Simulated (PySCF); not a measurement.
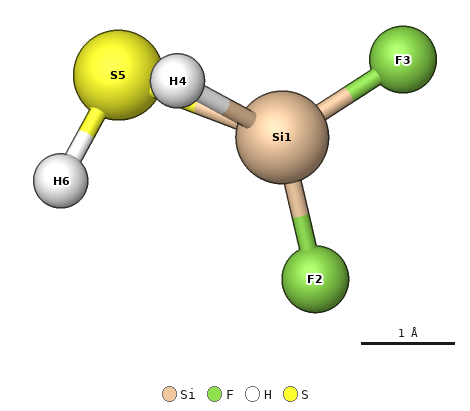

**Figure 1.** The input geometry (ball-and-stick view, seen at an oblique angle; atoms are numbered from 1 in the order of the input).

Run report: SiH₂SF₂, geometry relaxation

The run: geometry relaxation of SiH₂SF₂. Method and program: RKS PBE0-D4/def2-TZVP, density fitting (PySCF 2.14.0).

The geometry is a transition state displaced along its imaginary mode. The reaction was set up to form Si1–H4 and Si1–S5 and to break H4–S5 (atoms counted from 1 in the order of the input); sticks are drawn by distance alone.

The input
```python
import json, numpy as np
from pyscf import gto, scf, dft, mp, cc
EV, BOHR = 27.211386245988, 0.529177210903
mol = gto.M(atom="""
Si 0.202368 -0.610780 0.148364
F -1.196429 -1.194302 0.701556
F 0.746426 -1.747001 -0.868844
H 1.135623 0.568218 0.709825
S -0.080458 1.283419 -0.888611
H -0.807530 1.700547 0.197711
""", basis="def2-tzvp", charge=0, spin=0, max_memory=7225, verbose=0)
def mean_field(mol, dm=None):
    mf = dft.RKS(mol, xc="pbe0").density_fit()
    mf.conv_tol = 1e-9; mf.grids.level = 4
    mf.kernel(dm0=dm)
    if not mf.converged: mf = mf.newton().run(mf.mo_coeff, mf.mo_occ)
    assert mf.converged
    return mf
def d4(mol):
    from pyscf.dispersion.dftd4 import DFTD4Dispersion
    real = gto.M(atom=[(mol.atom_pure_symbol(i), mol.atom_coord(i)) for i in range(6)], unit='B', charge=mol.charge, spin=None, basis='def2-svp', verbose=0)
    r = DFTD4Dispersion(real, xc="pbe0", atm=True).get_dispersion(grad=True); return r["energy"], r["gradient"]
def energy_and_gradient(mol, dm=None):
    mf = mean_field(mol, dm); e, g = d4(mol)
    return mf, (mf.e_tot + e) * EV, (mf.nuc_grad_method().kernel()[:6] + g) * EV / BOHR
out = {}
# rational-function steps on a BFGS-updated Hessian; the first Hessian (eV/A^2) comes from GFN2-xTB
H = np.load("h0.npy"); x = mol.atom_coords(unit="A").ravel(); dm = old = None; trust = 0.2; steps = []
for it in range(90):
    mol.set_geom_(x.reshape(-1, 3), unit="A"); mf, e, g = energy_and_gradient(mol, dm); g = g.ravel(); dm = mf.make_rdm1()
    print(f"relax step {it + 1}: E = {e:.6f} eV, largest force component {abs(g).max():.4f} eV/A", flush=True); steps.append([e, x.reshape(-1, 3).tolist(), (-g).reshape(-1, 3).tolist()])
    if abs(g).max() < 0.008: out['converged'] = True; break
    if old is not None:
        s, z = x - old[0], g - old[1]
        if s @ z > 1e-8: H = H + np.outer(z, z) / (s @ z) - np.outer(H @ s, H @ s) / (s @ H @ s)
        trust = max(0.03, trust / 2) if e > old[2] + 1e-4 else min(0.35, trust * 1.3)
    w, V = np.linalg.eigh(H); w = np.maximum(abs(w), 0.08); f = V.T @ g; M = np.diag(np.append(w, 0.0)); M[-1, :-1] = M[:-1, -1] = f
    dx = V @ (-f / (w - np.linalg.eigvalsh(M)[0])); big = np.linalg.norm(dx.reshape(-1, 3), axis=1).max(); dx *= min(1, trust / big)
    old = (x, g, e); x = x + dx
out.update(energy=e, forces=steps[-1][2], positions=steps[-1][1], steps=steps)
out['s2'] = mf.spin_square()[0]; out['nelec'] = mol.nelec
print(f"Total energy {out['energy']:.6f} eV, <S^2> {out['s2']:.4f}")
json.dump(out, open("out.json", "w"), default=float)
```

Launched with:
```bash
OMP_NUM_THREADS=4 python run.py
```

What the program printed
```
relax step 1: E = -24172.757479 eV, largest force component 2.6940 eV/A
relax step 2: E = -24173.693482 eV, largest force component 1.5743 eV/A
relax step 3: E = -24174.337408 eV, largest force component 1.7385 eV/A
relax step 4: E = -24174.583732 eV, largest force component 1.3652 eV/A
relax step 5: E = -24174.551754 eV, largest force component 2.0035 eV/A
relax step 6: E = -24174.678638 eV, largest force component 0.7756 eV/A
relax step 7: E = -24174.694341 eV, largest force component 0.7700 eV/A
relax step 8: E = -24174.699453 eV, largest force component 0.8699 eV/A
relax step 9: E = -24174.703756 eV, largest force component 0.4887 eV/A
relax step 10: E = -24174.712677 eV, largest force component 0.3265 eV/A
relax step 11: E = -24174.708577 eV, largest force component 0.5305 eV/A
relax step 12: E = -24174.718759 eV, largest force component 0.1113 eV/A
relax step 13: E = -24174.719122 eV, largest force component 0.1262 eV/A
relax step 14: E = -24174.719550 eV, largest force component 0.0330 eV/A
relax step 15: E = -24174.719676 eV, largest force component 0.0229 eV/A
relax step 16: E = -24174.719837 eV, largest force component 0.0335 eV/A
relax step 17: E = -24174.719964 eV, largest force component 0.0201 eV/A
relax step 18: E = -24174.720012 eV, largest force component 0.0054 eV/A
```

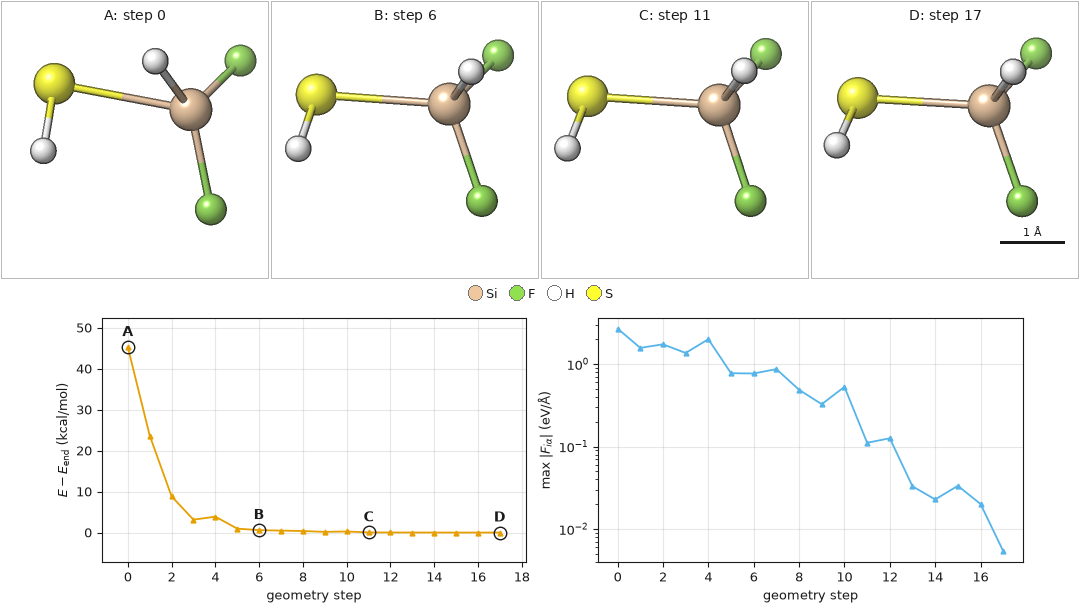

**Figure 2.** Frames of the relaxation (ball-and-stick view, seen at a tilt) above the curves, on which the letters mark them (the first geometry is step 0 here and step 1 in the log).

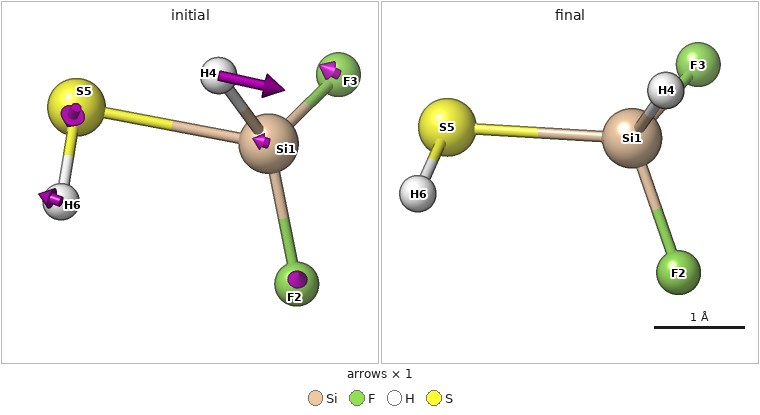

**Figure 3.** Before (left) and after (right) the relaxation, at one scale (ball-and-stick view, seen at a tilt). The pink arrows give the displacements, at true length. The energy falls by 45.3 kcal/mol in 17 geometry steps. Largest force component: 2.7 eV/Å at the start, 0.0054 eV/Å at the end. H4 moves most after the best rigid fit: 0.77 Å. Largest moves by element: H 0.77 Å, S 0.40 Å, F 0.27 Å, Si 0.20 Å. Among the contacts that change: Si1–H4 1.605 → 1.471 Å, Si1–S5 2.178 → 2.106 Å, Si1–F3 1.619 → 1.582 Å, Si1–F2 1.613 → 1.584 Å. Among the angles that change: H4–Si1–S5 66.6° → 114.7°, F2–Si1–H4 130.5° → 107.0°, F3–Si1–H4 122.7° → 109.6°. (Atoms are counted from 1 in the order of the input.)

```
Total energy -24174.720012 eV, <S^2> 0.0000
```

Trajectory as extended XYZ (Å, eV, eV/Å), 18 frames, from step=1 to step=18
```
6
Properties=species:S:1:pos:R:3:forces:R:3 step=1 energy=-24172.75748
Si    0.2024   -0.6108    0.1484    0.1241   1.3553  -0.9385
F    -1.1964   -1.1943    0.7016    1.1836   0.4097   0.0178
F     0.7464   -1.7470   -0.8688   -0.1811   1.0001   1.0318
H     1.1356    0.5682    0.7098   -0.0783  -2.6940   1.1792
S    -0.0805    1.2834   -0.8886   -1.4768   0.1174  -0.8159
H    -0.8075    1.7005    0.1977    0.4291  -0.1879  -0.4754
6
Properties=species:S:1:pos:R:3:forces:R:3 step=2 energy=-24173.69348
Si    0.1954   -0.5332    0.0939   -0.5432   0.3701  -0.9587
F    -1.1319   -1.1568    0.7417    0.9080   0.3761   0.0120
F     0.7750   -1.6953   -0.8417   -0.0674   0.7119   0.6155
H     1.1124    0.3824    0.7801    0.6607  -1.5578   1.5743
S    -0.1501    1.2874   -0.9465   -1.2512   0.1753  -0.9091
H    -0.8006    1.7156    0.1723    0.2937  -0.0769  -0.3316
6
Properties=species:S:1:pos:R:3:forces:R:3 step=3 energy=-24174.33741
Si    0.1536   -0.4530    0.0014    1.1371  -0.1785   1.7385
F    -1.0847   -1.1195    0.7511    0.2552   0.3198  -0.1635
F     0.7888   -1.6349   -0.8354   -0.0064   0.2981  -0.1811
H     1.1619    0.2039    0.9626   -0.6079  -1.2733  -0.1325
S    -0.2506    1.2701   -1.0269   -1.0076   0.8767  -0.8445
H    -0.7687    1.7327    0.1485    0.2271  -0.0443  -0.4206
6
Properties=species:S:1:pos:R:3:forces:R:3 step=4 energy=-24174.58373
Si    0.2305   -0.4043    0.0800   -1.3652   0.2245  -1.1833
F    -0.9438   -1.0678    0.9110   -0.0997   0.0778  -0.0409
F     0.8677   -1.5425   -0.7866    0.2444  -0.3496  -0.4130
H     1.1609    0.0804    1.0041    1.1055   0.5344   1.0764
S    -0.4800    1.1775   -1.2032    0.0595  -0.4950   1.2755
H    -0.8385    1.7530   -0.0067    0.0525   0.0066  -0.7144
6
Properties=species:S:1:pos:R:3:forces:R:3 step=5 energy=-24174.55175
Si    0.2184   -0.4284    0.0946    2.0035   1.1424   0.0151
F    -1.0890   -0.9941    0.6705   -1.5182  -0.9658   0.8004
F     0.9027   -1.4696   -0.8784   -0.0306  -0.0563   0.0409
H     1.1599   -0.1449    1.2720   -0.5955  -0.2160  -0.8040
S    -0.3005    1.2469   -1.0768    1.1941  -0.8676  -1.7265
H    -0.9006    1.7844   -0.0880   -1.0547   0.9666   1.6734
6
Properties=species:S:1:pos:R:3:forces:R:3 step=6 energy=-24174.67864
Si    0.1871   -0.4290    0.1145    0.7756  -0.2106   0.6481
F    -1.1164   -1.0373    0.7872    0.1932   0.0403  -0.0915
F     0.8591   -1.5264   -0.8220   -0.2288   0.1511   0.1909
H     1.1781   -0.0796    1.2072   -0.5879  -0.2544  -0.4443
S    -0.2445    1.1775   -1.1381   -0.4534   0.6302   0.0854
H    -0.8770    1.8918   -0.1556    0.3028  -0.3586  -0.3918
6
Properties=species:S:1:pos:R:3:forces:R:3 step=7 energy=-24174.69434
Si    0.2580   -0.4039    0.1048   -0.7700  -0.3410  -0.1159
F    -0.9911   -1.1318    0.7924    0.3585   0.3105  -0.2579
F     0.9657   -1.4953   -0.8022    0.0289   0.2534   0.0763
H     1.1123    0.0439    1.1872    0.3511   0.0040   0.2766
S    -0.3430    1.1949   -1.1467    0.1529  -0.3558  -0.2213
H    -1.0110    1.7800   -0.1507   -0.1207   0.1308   0.2404
6
Properties=species:S:1:pos:R:3:forces:R:3 step=8 energy=-24174.69945
Si    0.2171   -0.4109    0.1493    0.2357   0.4225  -0.8699
F    -1.1117   -1.0175    0.7119   -0.5157  -0.2645   0.3983
F     0.9333   -1.5203   -0.7160    0.1019  -0.1363  -0.0718
H     1.0960   -0.0493    1.2501    0.1044   0.0924   0.3136
S    -0.2400    1.1659   -1.2003    0.0445  -0.1306   0.3470
H    -0.8988    1.8264   -0.2253    0.0305   0.0167  -0.1162
6
Properties=species:S:1:pos:R:3:forces:R:3 step=9 energy=-24174.70376
Si    0.2208   -0.4176    0.1069    0.3987   0.1725   0.4517
F    -1.0865   -1.0736    0.7083   -0.0666  -0.1425  -0.0311
F     0.9628   -1.4536   -0.8331   -0.0417  -0.0570   0.1256
H     1.0795   -0.0783    1.2929   -0.2475  -0.1367  -0.4887
S    -0.2586    1.1904   -1.1506   -0.1129   0.2110   0.0670
H    -0.9139    1.8311   -0.1576    0.0701  -0.0465  -0.1244
6
Properties=species:S:1:pos:R:3:forces:R:3 step=10 energy=-24174.71268
Si    0.2249   -0.4036    0.1189    0.0807  -0.3265   0.1554
F    -1.0745   -1.0668    0.7527    0.1858   0.1086  -0.1013
F     0.9758   -1.5106   -0.7400   -0.1938   0.2307   0.0285
H     1.1183   -0.0251    1.2269   -0.0792   0.0235   0.0185
S    -0.2821    1.1758   -1.1736    0.0165  -0.0247  -0.1614
H    -0.9546    1.8325   -0.2137   -0.0053  -0.0103   0.0630
6
Properties=species:S:1:pos:R:3:forces:R:3 step=11 energy=-24174.70858
Si    0.2319   -0.4118    0.1196   -0.5305   0.3034   0.0952
F    -1.0545   -1.0467    0.7985    0.0603   0.0830   0.0045
F     0.8550   -1.5033   -0.8135    0.3572  -0.4558  -0.3269
H     1.1556   -0.0539    1.1902    0.1672   0.0076   0.1838
S    -0.2732    1.1884   -1.1537   -0.0032  -0.0480  -0.0186
H    -0.8775    1.8403   -0.1493   -0.0484   0.1084   0.0593
6
Properties=species:S:1:pos:R:3:forces:R:3 step=12 energy=-24174.71876
Si    0.2318   -0.4123    0.1216    0.0455   0.0840  -0.1113
F    -1.0620   -1.0547    0.7633   -0.0995  -0.0642   0.0485
F     0.9253   -1.4985   -0.7962    0.0233  -0.0183   0.0212
H     1.1256   -0.0547    1.2321    0.0328  -0.0018   0.0104
S    -0.2685    1.1813   -1.1641   -0.0296   0.0116   0.0780
H    -0.8936    1.8467   -0.1728    0.0311  -0.0114  -0.0489
6
Properties=species:S:1:pos:R:3:forces:R:3 step=13 energy=-24174.71912
Si    0.2382   -0.4103    0.1103   -0.0010  -0.0452   0.1262
F    -1.0512   -1.0652    0.7629    0.0712   0.0308  -0.0390
F     0.9359   -1.4943   -0.8066   -0.0074  -0.0052  -0.0210
H     1.1490   -0.0558    1.2142   -0.0489  -0.0072  -0.0368
S    -0.2783    1.1861   -1.1584   -0.0070   0.0137  -0.0513
H    -0.8905    1.8498   -0.1621   -0.0031   0.0137   0.0195
6
Properties=species:S:1:pos:R:3:forces:R:3 step=14 energy=-24174.71955
Si    0.2455   -0.4096    0.1089   -0.0036  -0.0330  -0.0085
F    -1.0423   -1.0735    0.7510    0.0218   0.0065  -0.0076
F     0.9522   -1.4889   -0.8089   -0.0127   0.0272   0.0182
H     1.1428   -0.0488    1.2178   -0.0041  -0.0008  -0.0021
S    -0.2745    1.1856   -1.1639   -0.0062  -0.0011   0.0014
H    -0.8859    1.8504   -0.1665    0.0085   0.0025  -0.0032
6
Properties=species:S:1:pos:R:3:forces:R:3 step=15 energy=-24174.71968
Si    0.2539   -0.4079    0.1018   -0.0065   0.0074  -0.0114
F    -1.0290   -1.0770    0.7466   -0.0030  -0.0056  -0.0007
F     0.9595   -1.4813   -0.8219    0.0044  -0.0021   0.0003
H     1.1519   -0.0475    1.2094    0.0075   0.0030   0.0043
S    -0.2726    1.1899   -1.1657   -0.0133   0.0034   0.0229
H    -0.8695    1.8577   -0.1607    0.0142  -0.0040  -0.0172
6
Properties=species:S:1:pos:R:3:forces:R:3 step=16 energy=-24174.71984
Si    0.2642   -0.4035    0.0924   -0.0070   0.0083  -0.0210
F    -1.0114   -1.0886    0.7347   -0.0037  -0.0043   0.0015
F     0.9765   -1.4656   -0.8395    0.0032  -0.0018   0.0029
H     1.1604   -0.0410    1.2006    0.0083   0.0033   0.0057
S    -0.2763    1.1974   -1.1656   -0.0139   0.0064   0.0335
H    -0.8525    1.8681   -0.1501    0.0153  -0.0087  -0.0240
6
Properties=species:S:1:pos:R:3:forces:R:3 step=17 energy=-24174.71996
Si    0.2695   -0.3966    0.0846   -0.0065   0.0039  -0.0052
F    -0.9986   -1.0961    0.7269    0.0019   0.0016  -0.0020
F     0.9867   -1.4490   -0.8543    0.0009  -0.0014  -0.0018
H     1.1663   -0.0324    1.1922    0.0035   0.0029   0.0024
S    -0.2852    1.2075   -1.1627   -0.0083   0.0034   0.0201
H    -0.8408    1.8810   -0.1381    0.0096  -0.0065  -0.0147
6
Properties=species:S:1:pos:R:3:forces:R:3 step=18 energy=-24174.72001
Si    0.2701   -0.3885    0.0796   -0.0028   0.0036   0.0046
F    -0.9930   -1.0951    0.7237    0.0023   0.0019  -0.0006
F     0.9873   -1.4355   -0.8651    0.0020  -0.0053  -0.0054
H     1.1699   -0.0242    1.1851   -0.0004   0.0011   0.0004
S    -0.2933    1.2179   -1.1600   -0.0044   0.0045   0.0051
H    -0.8332    1.8936   -0.1291    0.0036  -0.0015  -0.0052
```

Summary

| quantity | value |
| --- | --- |
| outcome | converged |
| total energy | −24174.7200 eV |
| largest force (length of the vector) at the end | 0.008 eV/Å |
| hardware | 4 threads of AMD EPYC, 23 GiB of memory available, shared host |
| wall time | 95 s (CPU time 5.4 min) |
| peak memory | 1.4 GiB |
